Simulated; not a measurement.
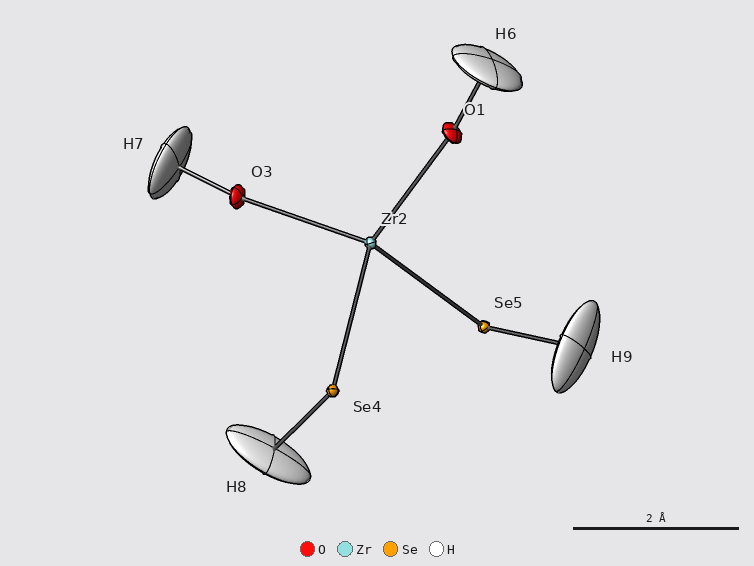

Displacement ellipsoids at the 50 % level, from the internal vibrations of the free molecule (harmonic, no overall translation or rotation; no half-axis is drawn under 0.075 Å). The species is neutral and a spin singlet. Vibrations computed with RKS PBE0-D4/def2-TZVP, core potentials on Zr. Temperature: 100 K.

### Which atom moves most?

H8, H9, with U_eq = 0.0695 Å².

### Does H8 move more along its bond or across it?

Across it: the root-mean-square amplitude is 0.088 Å along the bond and up to 0.395 Å across, since bending and torsion are softer than stretching.

Give the displacement parameters, one line for each set of equivalent atoms.

| atom | U_eq (Å²) | rms amplitudes (Å) |
| --- | --- | --- |
| O1, O3 | 0.0069 | 0.045, 0.093, 0.099 |
| Zr2 | 0.0010 | 0.022, 0.032, 0.040 |
| Se4, Se5 | 0.0015 | 0.021, 0.027, 0.057 |
| H6, H7 | 0.0624 | 0.084, 0.285, 0.315 |
| H8, H9 | 0.0695 | 0.086, 0.213, 0.395 |

The PBE0-D4/def2-TZVP vibrational analysis behind this (9 atoms in its input) took 4.4 min of wall time on 4 threads of Arm Neoverse V2. Command: `dft run in.yaml --threads 4 --pin off --events-out ev --progress --plain --max-ram 11315MiB`. The host was shared, and the program was a development build.
